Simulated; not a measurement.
Input

```
crystal:
  periodic: [false, false, false]
  atoms:
    - {symbol: Hf, position_ang: [-0.650527, -0.144620, -0.043380]}
    - {symbol: F, position_ang: [1.712766, -0.273812, 0.519143]}
    - {symbol: F, position_ang: [-0.249152, -1.826790, -0.814067]}
    - {symbol: F, position_ang: [-2.437248, 0.137356, -0.583112]}
    - {symbol: F, position_ang: [-0.792188, -0.180537, 1.844307]}
    - {symbol: H, position_ang: [1.991027, 0.513102, 0.089111]}
    - {symbol: Cl, position_ang: [0.425320, 1.775302, -1.012001]}
basis:
  gaussian: {orbitals: def2-TZVPP}
hamiltonian: {xc: pbe0, dispersion: d4}
output: {orbitals: {seedname: orbitals}}
```

Launched as:

```sh
dft run in.yaml --threads 8 --pin off --events-out ev --progress --plain --max-ram 19148MiB
```

The product side of a reaction path; geometry: PBE0-D4/def2-TZVP; core potentials replace the inner electrons of Hf.

Computed with RKS PBE0-D4/def2-TZVPP.

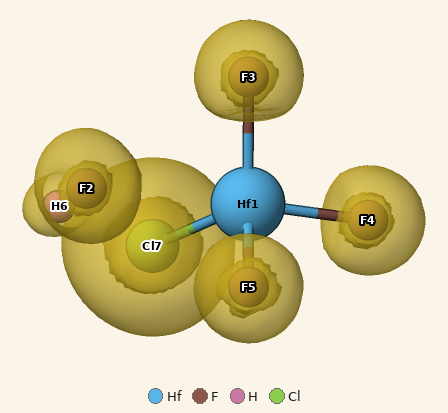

ClF$_{3}$Hf···HF. Isosurface of the ELF at 0.75 (yellow), seen from one side. Core shells and regions of very low density are left out.

### What do the ELF domains correspond to?

The ELF exceeds this value in one region wrapped around Cl (its valence shell), three regions wrapped around F (the valence shell of each) and one joined region spread over several atoms (F, H), in which their bonds and any lone pairs are merged.

Values along some short contacts:
Hf1···F2 (2.43 Å): the ELF dips to about 0.05 between them. Hf–F (1.89 Å): the ELF peaks at about 0.85 in the valence shell of F, 0.5 Å from its nucleus, and drops to about 0.20 between the two atoms.

Cost: the PBE0-D4/def2-TZVPP run behind this (7 atoms in its input) needed 2.1 s of wall time on 8 threads of Arm Neoverse V1. The host was shared, and the program was a development build.
